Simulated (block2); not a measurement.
**DMRG/STO-3G (start occupation bias 0.1) run of NS (Mononitrogen monosulfide)**

We compute the energy of NS (Mononitrogen monosulfide). The job is set up through a Python script.

The calculation is run with block2 0.5.4.

## (1) The structure to begin with

The species is NS (2 atoms), typed as a doublet with charge 0. SMILES: `[N]=S`. The shape is that of a GFN2-xTB optimisation.

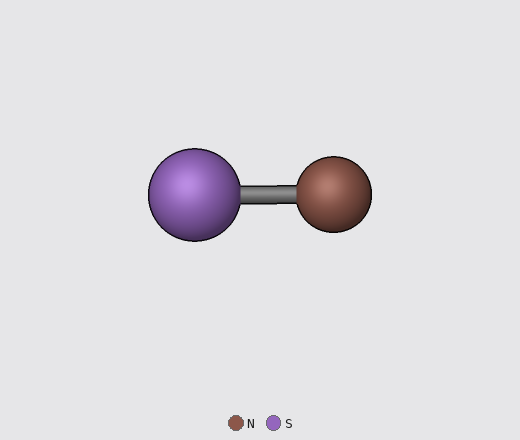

Viewed from a chosen angle; nitrogen brown, sulfur purple.

## (2) A single-point energy at DMRG/STO-3G (start occupation bias 0.1)

Contents of dmrg.py:

```python
import numpy as np
from pyscf import gto, lo, mcscf, scf
from pyblock2._pyscf.ao2mo import integrals as itg
from pyblock2.driver.core import DMRGDriver, SymmetryTypes

mol = gto.M(atom="""
N      0.000000     0.000000     0.000000
S      0.000000     0.000000     1.463180
""", basis="sto-3g", charge=0, spin=1, verbose=4)
print("basis functions                = %d" % (mol.nao))
mf = scf.ROHF(mol)
mf.conv_tol = 1e-10
mf.max_cycle = 200
mf.kernel()
if not mf.converged:
    mf = mf.newton().run(mf.mo_coeff, mf.mo_occ)
print(f"E(SCF)                         = {mf.e_tot:.10f}")
# localise doubly occupied and virtual orbitals apart
mo = mf.mo_coeff.copy()
for a, b in ((6, 11), (12, 14)):
    if b - a > 1:
        mo[:, a:b] = lo.PM(mol, mo[:, a:b]).kernel()
mf.mo_coeff = mo
ncas, n_elec, spin, ecore, h1e, g2e, orb_sym = itg.get_rhf_integrals(mf, ncore=6, ncas=8, pg_symm=False, g2e_symm=8)
dmrg = DMRGDriver(scratch="./tmp", symm_type=SymmetryTypes.SU2, stack_mem=1500 << 20, n_threads=1)
dmrg.initialize_system(n_sites=ncas, n_elec=n_elec, spin=spin, orb_sym=orb_sym)
mpo = dmrg.get_qc_mpo(h1e=h1e, g2e=g2e, ecore=ecore, iprint=1)
occs = np.array([1.9] * 5 + [1.0] * 1 + [0.1] * 2)
psi = dmrg.get_random_mps(tag="GS", bond_dim=25, nroots=1, occs=occs)
bond_dims = [25] * 1 + [50] * 1 + [75] * 1 + [100] * 1
noises = [0.001] * 1 + [0.0001] * 1 + [0.0001] * 1 + [1e-05] * 1 + [0]
thrds = [1e-08] * 4
e = dmrg.dmrg(mpo, psi, n_sweeps=10, tol=1e-06, bond_dims=bond_dims, noises=noises, thrds=thrds, iprint=2)
ms, dws, es = dmrg.get_dmrg_results()
print("discarded weight               = %.3e" % (dws[-1]))
print(f"E(final)                       = {e:.10f}")
dm1 = dmrg.get_1pdm(psi)
print("natural occupations            =", np.round(np.linalg.eigvalsh(dm1)[::-1], 5).tolist())
c_act = mf.mo_coeff[:, 6:14]
dm_ao = c_act @ dm1 @ c_act.T + 2 * mf.mo_coeff[:, :6] @ mf.mo_coeff[:, :6].T
print("dipole moment (debye)          =", np.round(scf.hf.dip_moment(mol, dm_ao, verbose=0), 4).tolist())
print(f"largest bipartite entropy      = {max(dmrg.get_bipartite_entanglement(psi)):.4f}")
# exact diagonalisation in the same space
ci = mcscf.CASCI(mf, 8, (6, 5))
ci.fix_spin_(ss=0.75)
ci.fcisolver.conv_tol = 1e-10
ci.fcisolver.max_cycle = 200
ci.kernel()
print("E(FCI)                         = %.10f" % (ci.e_tot))
```

Command:

```sh
$ python dmrg.py
```

Standard output:

```text
[INPUT] verbose = 4
[INPUT] num. atoms = 2
[INPUT] num. electrons = 23
[INPUT] charge = 0
[INPUT] spin (= nelec alpha-beta = 2S) = 1
[INPUT] symmetry False subgroup None
[INPUT] Mole.unit = angstrom
[INPUT] Symbol           X                Y                Z      unit          X                Y                Z       unit  Magmom
[INPUT]  1 N      0.000000000000   0.000000000000   0.000000000000 AA    0.000000000000   0.000000000000   0.000000000000 Bohr   0.0
[INPUT]  2 S      0.000000000000   0.000000000000   1.463180000000 AA    0.000000000000   0.000000000000   2.765009470941 Bohr   0.0

nuclear repulsion = 40.5061903682664
number of shells = 8
number of NR pGTOs = 42
number of NR cGTOs = 14
basis = sto-3g
ecp = {}
CPU time:         0.76
basis functions                = 14

[... 132 lines left out ...]
 --> Site =    2-   3 .. Mmps =    6 Ndav =   1 E =   -446.8255840151 Error = 0.00e+00 FLOPS = 3.83e+07 Tdav = 0.00 T = 0.01
[... 16 lines left out ...]
 <-- Site =    3-   4 .. Mmps =   50 Ndav =   7 E =   -446.9041520731 Error = 3.24e-09 FLOPS = 7.63e+08 Tdav = 0.00 T = 0.03
[... 16 lines left out ...]
 --> Site =    4-   5 .. Mmps =   75 Ndav =   9 E =   -446.9408829628 Error = 4.40e-08 FLOPS = 1.32e+09 Tdav = 0.01 T = 0.06
[... 16 lines left out ...]
 <-- Site =    1-   2 .. Mmps =  100 Ndav =   4 E =   -446.9424734072 Error = 1.93e-17 FLOPS = 1.13e+09 Tdav = 0.00 T = 0.03
[... 11 lines left out ...]
 --> Site =    1-   2 .. Mmps =   15 Ndav =   1 E =   -446.9424734072 Error = 0.00e+00 FLOPS = 8.02e+08 Tdav = 0.00 T = 0.02
 --> Site =    2-   3 .. Mmps =   38 Ndav =   1 E =   -446.9424734072 Error = 4.37e-21 FLOPS = 1.12e+09 Tdav = 0.00 T = 0.04
 --> Site =    3-   4 .. Mmps =   50 Ndav =   1 E =   -446.9424734072 Error = 7.28e-21 FLOPS = 1.30e+09 Tdav = 0.00 T = 0.04
 --> Site =    4-   5 .. Mmps =   51 Ndav =   1 E =   -446.9424734072 Error = 4.06e-20 FLOPS = 1.04e+09 Tdav = 0.00 T = 0.04
 --> Site =    5-   6 .. Mmps =   31 Ndav =   1 E =   -446.9424734072 Error = 1.34e-20 FLOPS = 5.39e+08 Tdav = 0.00 T = 0.02
 --> Site =    6-   7 .. Mmps =    8 Ndav =   1 E =   -446.9424734072 Error = 4.84e-27 FLOPS = 1.36e+08 Tdav = 0.00 T = 0.01
[... 8 lines left out ...]
discarded weight               = 4.064e-20
E(final)                       = -446.9424734072
natural occupations            = [1.99756, 1.98938, 1.96868, 1.96754, 1.88971, 1.03115, 0.12112, 0.03487]
dipole moment (debye)          = [0.0, -0.0, 1.5699]
largest bipartite entropy      = 0.5297

******** <class 'pyscf.mcscf.casci.CASCI'> ********
CAS (6e+5e, 8o), ncore = 6, nvir = 0
natorb = False
canonicalization = True
sorting_mo_energy = False
max_memory 1800 MB (current use 257 MB)
******** <class 'pyscf.fci.addons.SpinPenaltyFCISolver'> ********
max. cycles = 200
conv_tol = 1e-10
davidson only = True
linear dependence = 1e-12
level shift = 0.001
max iter space = 12
max_memory 1800 MB
nroots = 1
pspace_size = 400
spin = None
Density matrix diagonal elements [1.97400474 1.99362964 1.98645317 1.96331913 1.8896691  1.03536909
 0.12116286 0.03639229]
CASCI converged
CASCI E = -446.942473415803  E(CI) = -30.1524548982719  S^2 = 0.7500000
E(FCI)                         = -446.9424734158
```

Wall time 2.9 s (1 thread of Arm Neoverse N1, shared host); peak memory 0.24 GiB.

## (3) Results

Level: DMRG/STO-3G (start occupation bias 0.1), 6 core orbitals frozen.

| quantity | value |
| --- | --- |
| total energy | -446.94247 Eh |
| dipole moment (of the density that the program reports) | 1.57 D |
